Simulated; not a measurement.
# Quasiparticle gap of H5PbCN2Cl3 (CH(NH2)2PbCl3)

Wanted: the gap of H5PbCN2Cl3 (CH(NH2)2PbCl3) with a many-body correction, and the time that it takes.

Calculated with an electronic-structure code; PBE, then G0W0 on it, plane waves, PAW.

The structure was built from a prototype and need not be the compound's stable phase.

### 1. The structure

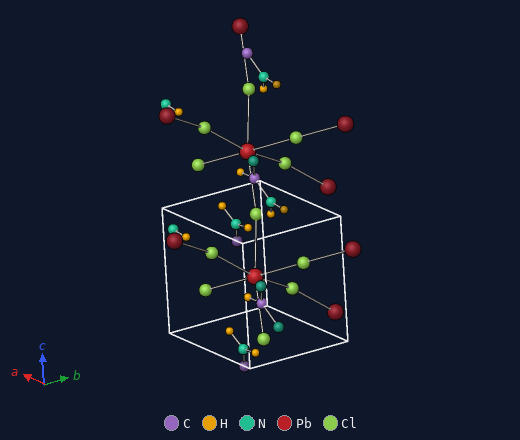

Start, viewed from a free direction; carbon purple, hydrogen orange, nitrogen teal, lead red, chlorine green. 1×1×2 cells are drawn. Some periodic images of atoms are drawn too.

The structure was relaxed with PBE-D3(BJ). The runs that relaxed it are not among those shown. Spin-orbit coupling is left out unless a step names it. The default PAW set here is soft_2. Its files were made with PBE.

### 2. The PBE band structure

Levels along a band path and on the mesh show where this functional puts the band edges.

This step: DFT, PBE, plane waves, PAW.

Input file input.yaml:

```yaml
crystal:
  lattice:
    - [5.7282835527, 0.048551154, 0.4288679693]
    - [0.048551154, 5.769545975, 0.0874697529]
    - [0.4288679693, 0.0874697529, 5.7663837902]
  atoms:
    - { symbol: C, position: [-0.0111951298, 0.9380888228, 0.0370054125] }
    - { symbol: H, position: [-0.0465182322, 0.7732140464, 0.1320864497] }
    - { symbol: "N", position: [0.86437709, -0.0072171863, 0.8702428206] }
    - { symbol: "N", position: [0.1534877824, 0.0667359739, 0.0986236692] }
    - { symbol: H, position: [0.7377910629, 0.8828217039, -0.1638765438] }
    - { symbol: H, position: [0.2455438668, 1.0112463104, 0.2293377254] }
    - { symbol: H, position: [0.8936249781, 0.141357539, 0.768622581] }
    - { symbol: H, position: [0.2014572969, 0.2238117111, 1.0209609389] }
    - { symbol: Pb, position: [0.492655442, 0.4931810684, 0.4893672165] }
    - { symbol: Cl, position: [0.4763544825, 0.5307706152, -0.0153264549] }
    - { symbol: Cl, position: [0.4909499362, -0.0122746919, 0.4916979883] }
    - { symbol: Cl, position: [0.0003310393, 0.4736284638, 0.5382993598] }
kpoints:
  mp_grid: { grid: [4, 4, 4] }
  band_path:
    path:
      - [[0.0, 0.0, 0.0], [0.5, 0.0, 0.0], [0.5, 0.5, 0.0], [0.0, 0.0, 0.0], [0.5, 0.5, 0.5], [0.5, 0.0, 0.0]]
      - [[0.5, 0.5, 0.0], [0.5, 0.5, 0.5]]
    npoints: 10
hamiltonian:
  xc: pbe
scf:
  occupations: { method: fermi_dirac, width: 0.02 }
  n_extra_bands: 8
output:
  eigenvalues: true
  write_density: true
  write_potential: true
  elf: true
  volumetric_format: npy
```

Command:

```bash
> dft run input.yaml --threads 3 --pin off --max-ram 92160MiB --backend cuda --events-out ev --progress --plain --runs-dir out --devices 1 --max-vram 13GiB  # rebuilt from the run's record
```

Numbers of over 12 decimals in the logs are rounded to 6 here.

What it wrote:

```text
scf.n_extra_bands = 8 over 27 filled bands (N_el = 54.0): the run solves 35 bands
GPUs: using 1 of 1 available (devices: 1).
Engine: dft, x86_64-unknown-linux-gnu
Pseudopotentials: kind: paw
Pseudopotential: C, paw, valence charge 4, recommended cutoff 420 eV (normal), C.paw
Pseudopotential: H, paw, valence charge 1, recommended cutoff 420 eV (normal), H.paw
Pseudopotential: N, paw, valence charge 5, recommended cutoff 420 eV (normal), N.paw
Pseudopotential: Pb, paw, valence charge 14, recommended cutoff 420 eV (normal), Pb.paw
Pseudopotential: Cl, paw, valence charge 7, recommended cutoff 420 eV (normal), Cl.paw
Functional definition: PBE
  parameter kappa = 0.804
  parameter beta = 0.066725
  exchange = pbe_x(kappa = kappa, mu = beta*pi^2/3)
  correlation = pbe_c(beta = beta)
device memory: the entry about to start is reckoned to put 3.3 GiB on a device that reports 58.8 GiB free (of which the cap on the GPU budget leaves the run 13.0 GiB)
GPU FFT provider: cuFFT
GPU libraries: cuBLAS 13.8.2, cuFFT 12.4.0, cuSOLVER 12.3.4
Crystal: 12 atoms, lattice volume = 189.462 Å³
Basis set: ecut = 420 eV, 3735 PW (Γ)
Bands: 35, of which v1, the nominal top of the filled ones, is band 27 counted from 1 (26 counted from 0)
Symmetry: 1 space group operations
Space group: P1 (ITA 1), of the structure as read, at distance tolerance 5.7e-5 Å
k-points: 36 of 64 (time reversal used)
Non-local potential: C, projectors of the file, l = 0: 2, l = 1: 2, l = 2: 1
Non-local potential: H, projectors of the file, l = 0: 2, l = 1: 1
Non-local potential: N, projectors of the file, l = 0: 2, l = 1: 2, l = 2: 1
Non-local potential: Pb, projectors of the file, l = 0: 2, l = 1: 2, l = 2: 2, l = 3: 2
Non-local potential: Cl, projectors of the file, l = 0: 2, l = 1: 2, l = 2: 2
PAW form: soft (Blöchl's): semilocal exchange-correlation on the pseudo side does not see the compensation charge
PAW one-centre angular grid: C, 110 points (default); XC on 64 Gauss nodes
PAW one-centre angular grid: H, 110 points (default); XC on 64 Gauss nodes
PAW one-centre angular grid: N, 110 points (default); XC on 64 Gauss nodes
PAW one-centre angular grid: Pb, 590 points (default); XC on 64 Gauss nodes
PAW one-centre angular grid: Cl, 110 points (default); XC on 64 Gauss nodes
Initial density: superposition of atomic densities (neutral atoms: chi_scale 0, normalization atom), corrected by the library's trained network
Initial wavefunctions: pseudopotential atomic-orbital guess
GPU buffer pool allocated for 64000 grid points (all kernels)
GPU transforms: local potential and band sums: pruned to the plane-wave sphere, on 40×40×40
Functional: x = pbe(κ = 0.804, μ = 0.219515), c = pbe(β = 0.066725)
SCF iter   1: F=—  HF=-16250.266331 eV  |F-HF|=—  |Δ(HF+E_count)|=         —  Δρ=3.50e-3  dr2=3.35e-2  ethr=1.77e-3  ⟨swp⟩=8.8  Hψ=6852  notcnv=0  defer=3
preconditioner: auto → Resta (q_TF=auto, 2.213 Å⁻¹)  ε∞=2.9  [insulator: Δε(μ)=2.442 eV  Ē_g=14.244 eV  σ=0.020 eV  W_gap=1.00  n_scr=32 (ndim 8)  ℏωp=19.8 eV  f_vac=0.088  D(μ)=0.00/eV (n_scr^D=0)  ε∞_Penn≈2.9]
SCF iter   2: F=—  HF=-16250.257037 eV  |F-HF|=—  |Δ(HF+E_count)|=   9.29e-3  Δρ=1.51e-3  dr2=6.64e-3  ethr=6.20e-5  ⟨swp⟩=2.3  Hψ=2279  notcnv=0  defer=121
SCF iter   3: F=—  HF=-16250.254841 eV  |F-HF|=—  |Δ(HF+E_count)|=   2.20e-3  Δρ=5.70e-4  dr2=1.04e-3  ethr=1.23e-5  ⟨swp⟩=2.1  Hψ=1919  notcnv=0  defer=121
SCF iter   4: F=—  HF=-16250.254682 eV  |F-HF|=—  |Δ(HF+E_count)|=   1.58e-4  Δρ=3.20e-4  dr2=2.11e-4  ethr=1.93e-6  ⟨swp⟩=2.0  Hψ=2143  notcnv=0  defer=121
SCF iter   5: F=—  HF=-16250.254664 eV  |F-HF|=—  |Δ(HF+E_count)|=   1.86e-5  Δρ=1.01e-4  dr2=1.74e-5  ethr=3.91e-7  ⟨swp⟩=2.0  Hψ=2060  notcnv=0  defer=121
SCF iter   6: F=—  HF=-16250.254603 eV  |F-HF|=—  |Δ(HF+E_count)|=   6.10e-5  Δρ=5.27e-5  dr2=5.04e-6  ethr=3.21e-8  ⟨swp⟩=2.0  Hψ=2103  notcnv=0  defer=121
SCF iter   7: F=—  HF=-16250.254602 eV  |F-HF|=—  |Δ(HF+E_count)|=   4.31e-7  Δρ=1.16e-5  dr2=1.95e-7  ethr=9.34e-9  ⟨swp⟩=2.0  Hψ=2069  notcnv=0  defer=121
SCF iter   8: F=-16250.254603 eV  HF=-16250.254603 eV  |F-HF|=1.63e-8  |Δ(HF+E_count)|=   3.69e-7  Δρ=2.01e-6  dr2=1.05e-8  ethr=1.85e-10  ⟨swp⟩=10.4  Hψ=4868  notcnv=0
SCF 1 converged in 8 iterations: F = -16250.254603 eV  dr2 = 1.05e-8
  greatest PAW one-centre occupation: 0.983 electrons in one spin orbital (limit 2), on the Pb atom at site 8 (counted from 0), in its partial waves of l = 2
device memory: the entry about to start is reckoned to put 2.3 GiB on a device that reports 61.6 GiB free (of which the cap on the GPU budget leaves the run 13.0 GiB)
NSCF: frozen V_eff on 62 k-points
SCF converged after 8 iterations
Free energy (F): -16250.254603 eV
Harris-Foulkes:  -16250.254603 eV  (|F-HF|=1.63e-8)
Internal energy: -16250.254603 eV  (E = F + TS)
E sigma→0 (E₀):  -16250.254603 eV
Fermi energy:    3.530987 eV
--- Per-component energies (eV) ---
  E_band       = -344.255163
  E_kinetic    = 1192.225916
  E_local      = -3275.207906  (includes V_loc(G=0)·N_el)
  E_nonlocal   = 563.574051
  E_hartree    = 1154.999343
  E_xc         = -752.865615
  E_vxc        = -764.854986  (∫ρ·V_xc dr)
  E_paw        = -12738.591685  (= ΣΔE_a)
  E_vpaw       = -369.985270  (= ΣTr[D̂ρ^β])
  E_aug_tail   = -0.005826  (compensation charges beyond the density's cutoff)
  E_ewald      = -2394.382880
  E_smearing   = -0.000000  (= −TS)
  E_closure    = -0.000000  (closes the sum)
  Σ components = -16250.254603   (vs F -16250.254603, Δ=0.00e0)
--- Band table (eV; the first three rows and the last of 36) ---
  k-point 0: bands = [... 23 lower, 0.5662, 0.5939, 0.6673, 0.9375, 6.0559, 7.2317, 7.7805, 8.3374, ... 4 higher]
  k-point 1: bands = [... 23 lower, 0.5394, 0.6287, 0.7767, 0.8999, 6.1082, 6.7340, 7.7015, 8.0266, ... 4 higher]
  k-point 2: bands = [... 23 lower, 0.5585, 0.5923, 0.9333, 1.1269, 5.5815, 6.1574, 7.7839, 7.9130, ... 4 higher]
  k-point 35: bands = [... 23 lower, 0.7413, 0.9106, 1.0238, 2.3286, 4.7334, 4.9050, 4.9970, 6.1309, ... 4 higher]
```

Run time: 15 s. Hardware: 1 × NVIDIA H100 80GB HBM3 (shared by 6 runs) with 3 threads of AMD EPYC 7R13 (Zen 3), shared host; peak memory 1 GiB.

Numbers from this step:

| Quantity | Value |
| --- | --- |
| filled bands | 27 |
| gap | 2.405 eV |
| valence top at | R |
| conduction bottom at | R |
| least direct gap | 2.405 eV |

Over mesh and path the gap is 2.405 eV, direct, at k = (0.500, 0.500, 0.500).

Electronic bands along the path, in eV, zero at the top of the highest nominally filled band:

| point | band 24 | band 25 | band 26 | band 27 | band 28 | band 29 | band 30 | band 31 |
| --- | --- | --- | --- | --- | --- | --- | --- | --- |
| Γ | -1.76 | -1.73 | -1.66 | -1.39 | 3.73 | 4.90 | 5.45 | 6.01 |
| X | -1.75 | -1.66 | -1.55 | -1.19 | 3.36 | 3.67 | 5.30 | 5.65 |
| M | -1.84 | -1.59 | -1.26 | -0.52 | 2.87 | 2.92 | 3.75 | 5.04 |
| Γ | -1.76 | -1.73 | -1.66 | -1.39 | 3.73 | 4.90 | 5.45 | 6.01 |
| R | -1.59 | -1.42 | -1.30 | 0.00 | 2.40 | 2.58 | 2.67 | 3.80 |
| X | -1.75 | -1.66 | -1.55 | -1.19 | 3.36 | 3.67 | 5.30 | 5.65 |
| jump to M | -1.84 | -1.59 | -1.26 | -0.52 | 2.87 | 2.92 | 3.75 | 5.04 |
| R | -1.59 | -1.42 | -1.30 | 0.00 | 2.40 | 2.58 | 2.67 | 3.80 |

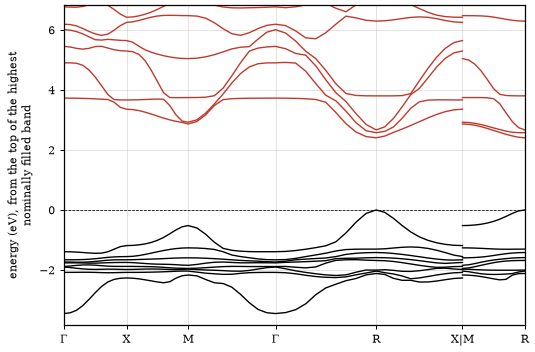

Electronic bands along the path; lines of filled and empty bands in two colours.

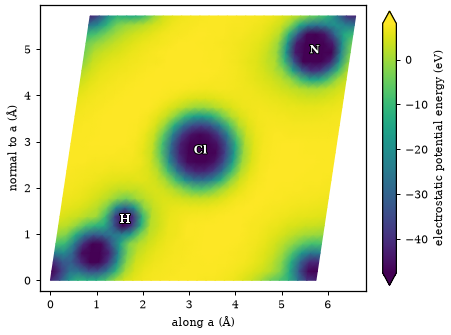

Electrostatic potential energy in the ac plane at fractional y = 0.011, with atoms of N and H and Cl within 0.2 Å of it. With pseudopotentials it is smooth inside the atoms' cores, unlike the true potential.

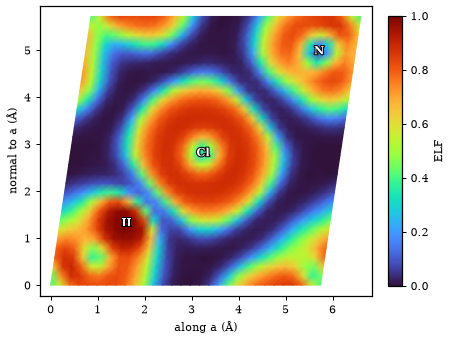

ELF in the ac plane at fractional y = 0.011, with atoms of N and H and Cl within 0.2 Å of it. It is the smooth field of the valence electrons, not physical close to the nuclei.

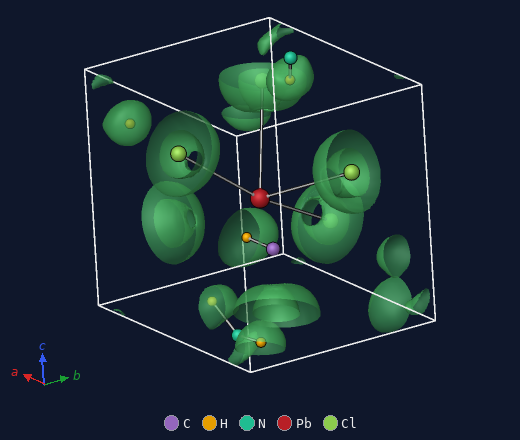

Surface of ELF = 0.85. Bonds to atoms that aren't drawn are left out.

(Part 1 of 2 ends here.)

[Paths, hosts, dates, memory and timing lines, banners, echoed tables and standing remarks are left out of the program output.]

[Logs are printed without paths, hosts, clocks, repeated set-up lines and the standing remarks that a program may print on its own settings, such as how far it seeks lower states.]

[Runs of the session that timed out or met a known fault of the program may be left out.]

[Cells called generated may have been cut or substituted from an entry of the Crystallography Open Database or the Materials Project.]

[Hosts, paths, dates, database ids (printed as entryN), source tags and the programs' standing remarks are cut or masked in the printed files.]

[Where an RPA ε∞ is given, it is that of the G0W0 mesh and is not shown converged in it. Names of k-points follow the symmetry that the program found, which can be lower than the space group named. Band edges on a path are those of the sampled points; other points can move an edge, and change direct to indirect where valleys lie close.]

[Hybrid gaps are those of their k-mesh and are not shown converged in it.]
